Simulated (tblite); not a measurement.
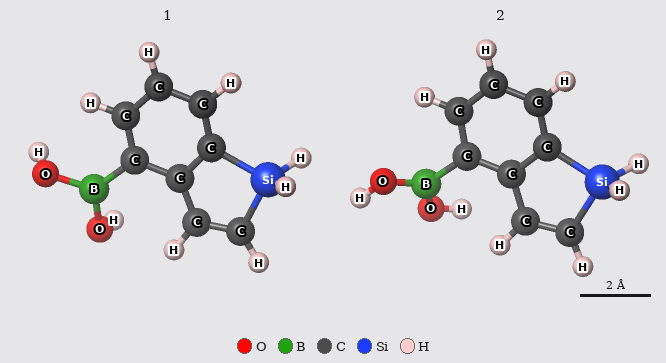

Two geometries of C₈H₉BO₂Si, drawn at one scale. One is the start of a relaxation, the other its converged end. Style: ball-and-stick. Shown at a tilt.

Method: tblite 0.8.0, GFN2-xTB geometry optimisation, gas phase. 

Which of the two is the end point?

Structure 2 is the relaxed one. The largest move after the best rigid fit is that of an H atom, 1.45 Å. By element the largest moves are H 1.45 Å, O 0.77 Å, B 0.27 Å, C 0.15 Å, Si 0.08 Å. Some distances before and after: B–O 1.478 → 1.349 Å, H–O 1.011 → 0.958 Å, C–C 1.411 → 1.459 Å, C–H 1.123 → 1.082 Å. Bond angles that change, for instance: C–C–C 113.5° → 121.3°, C–C–C 126.6° → 119.6°, C–C–H 127.7° → 121.9°. Among other motions, torsion angles change about B–O by about 90°, B–O by about 70°, B–C by about 25°. After 122 geometry steps the energy has fallen by 169.9 kJ/mol.

Run time: the GFN2-xTB geometry optimisation behind this (21 atoms in its input) took 1.2 s on one thread of Arm Neoverse V2, with a peak memory of 0.18 GiB. The host was shared with other jobs.
